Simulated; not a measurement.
# C3H8Si (SMILES CC(C)[SiH]) at HF/3-21G

What is the energy change on altering one bond length of C3H8Si at HF/3-21G? 

The calculation is run with an electronic-structure code.

62 further runs of the same task are left out: 62 set aside as unsound or not needed.

### Step 1. The system as given

C3H8Si has 12 atoms, charge 0, and is taken as a singlet. As SMILES, `CC(C)[SiH]`. Geometry: relaxed at PBE0-D4/def2-TZVP. This is one conformer, not always the lowest.

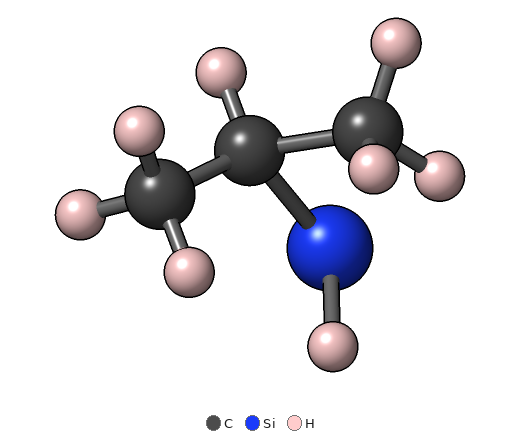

The structure, seen from a chosen angle (carbon dark grey, silicon blue, hydrogen pink).

### Step 2. The energy at HF/3-21G

The input, in.yaml:

```yaml
crystal:
  periodic: [false, false, false]
  atoms:
    - symbol: C
      position_ang: [-0.253100, 0.907000, -1.062800]
    - symbol: C
      position_ang: [0.097600, -0.436300, -0.460200]
    - symbol: C
      position_ang: [0.789900, -0.357500, 0.904100]
    - symbol: Si
      position_ang: [-1.169000, -1.505700, 0.467600]
    - symbol: H
      position_ang: [-0.840100, 0.787500, -1.976500]
    - symbol: H
      position_ang: [-0.850600, 1.498900, -0.364400]
    - symbol: H
      position_ang: [0.640200, 1.486400, -1.322400]
    - symbol: H
      position_ang: [0.694200, -1.034400, -1.150400]
    - symbol: H
      position_ang: [0.750400, 0.645900, 1.325000]
    - symbol: H
      position_ang: [0.284700, -1.010900, 1.698600]
    - symbol: H
      position_ang: [1.807500, -0.747500, 0.908500]
    - symbol: H
      position_ang: [-1.874800, -0.288600, 1.067000]
basis:
  gaussian:
    orbitals: 3-21G.json
hamiltonian:
  xc: hf
accuracy: high
output: {orbitals: {seedname: orbitals}}
```

The basis set 3-21G is read from a file made from the Basis Set Exchange's data (not shown).

Command:

```bash
dft run in.yaml --threads 1 --pin off --max-ram 3480MiB --events-out events.jsonl --progress --plain --runs-dir runs
```

The log of the run:

```text
Warning: RAYON_NUM_THREADS=1 ignored (pool sized by the plan → 1); use --threads N
Functional definition: HF
  name "HF"
  exchange = exact_x
  correlation = 0
1400 factors; integrals over basis functions are off by at most 3.8e-9 eV
mean field evaluation 1: about -11017.0846 eV, gradient 2.2e1 eV
mean field evaluation 2: about -11017.5099 eV, gradient 2.2e1 eV
mean field evaluation 4: about -11018.9547 eV, gradient 2.7e0 eV
mean field evaluation 8: about -11018.9772 eV, gradient 1.4e-1 eV
mean field evaluation 16: about -11018.9774 eV, gradient 2.0e-8 eV
mean field -11018.97744993 eV, -404.9399523539 hartree, gradient 2.0e-8 eV, S^2 0.000000; 0 other end points of the search recorded, 0 dependent functions left out
reference -11018.97744993 eV, -404.9399523539 hartree; 20, 20 occupied and 36, 36 virtual orbitals, 1400 factors
Total energy: -11018.97744993 eV, -404.9399523539 hartree
```

Wall time 0.56 s (1 thread of Intel Xeon 6975P-C (Granite Rapids), shared host); peak memory 0.15 GiB.

### Step 3. The distorted shape at the same level

The input, job.yaml:

```yaml
crystal:
  periodic: [false, false, false]
  atoms:
    - {symbol: C, position_ang: [-0.041357, 0.541865, -1.242623]}
    - {symbol: C, position_ang: [0.309343, -0.801435, -0.640023]}
    - {symbol: C, position_ang: [1.001643, -0.722635, 0.724277]}
    - {symbol: Si, position_ang: [-0.957257, -1.870835, 0.287777]}
    - {symbol: H, position_ang: [-0.628357, 0.422365, -2.156323]}
    - {symbol: H, position_ang: [-0.638857, 1.133765, -0.544223]}
    - {symbol: H, position_ang: [0.851943, 1.121265, -1.502223]}
    - {symbol: H, position_ang: [0.905943, -1.399535, -1.330223]}
    - {symbol: H, position_ang: [0.962143, 0.280765, 1.145177]}
    - {symbol: H, position_ang: [0.496443, -1.376035, 1.518777]}
    - {symbol: H, position_ang: [2.019243, -1.112635, 0.728677]}
    - {symbol: H, position_ang: [-1.874800, -0.288600, 1.067000]}
basis:
  gaussian:
    orbitals: 3-21G.json
hamiltonian:
  xc: hf
accuracy: high
output: {orbitals: {seedname: orbitals}}
```

The basis set 3-21G is read from a file made from the Basis Set Exchange's data (not shown).

Command:

```bash
dft run job.yaml --threads 1 --pin off --max-ram 3480MiB --events-out events.jsonl --progress --plain --runs-dir runs
```

The log of the run:

```text
Warning: RAYON_NUM_THREADS=1 ignored (pool sized by the plan → 1); use --threads N
[... 4 set-up lines as earlier in the session ...]
1403 factors; integrals over basis functions are off by at most 4.2e-9 eV
mean field evaluation 1: about -11016.2400 eV, gradient 2.2e1 eV
mean field evaluation 2: about -11016.6506 eV, gradient 2.2e1 eV
mean field evaluation 4: about -11018.1309 eV, gradient 2.6e0 eV
mean field evaluation 8: about -11018.1543 eV, gradient 1.5e-1 eV
mean field evaluation 16: about -11018.1545 eV, gradient 1.7e-8 eV
mean field -11018.15449346 eV, -404.9097092612 hartree, gradient 1.7e-8 eV, S^2 0.000000; 0 other end points of the search recorded, 0 dependent functions left out
reference -11018.15449346 eV, -404.9097092612 hartree; 20, 20 occupied and 36, 36 virtual orbitals, 1403 factors
Total energy: -11018.15449346 eV, -404.9097092612 hartree
```

It took 0.56 s on 1 thread of Intel Xeon 6975P-C (Granite Rapids), shared host; peak memory 0.15 GiB.

### Step 4. What came out

Level: HF/3-21G.

| quantity | value |
| --- | --- |
| first shape: total energy | -404.93995 Eh |
| first shape: HOMO energy | -8.38 eV |
| first shape: LUMO energy | 2.01 eV |
| first shape: HOMO–LUMO gap | 10.38 eV |
| distorted shape: total energy | -404.90971 Eh |
| distorted shape: HOMO energy | -8.46 eV |
| distorted shape: LUMO energy | 1.81 eV |
| distorted shape: HOMO–LUMO gap | 10.27 eV |
| energy change with the Si4–H12 bond stretched from 1.529 to 1.988 Å | 0.823 eV |

In words: With the Si4–H12 bond stretched from 1.529 to 1.988 Å the energy rises by 0.82 eV (19.0 kcal/mol). The first shape isn't relaxed at this level, so the change isn't measured from a minimum.
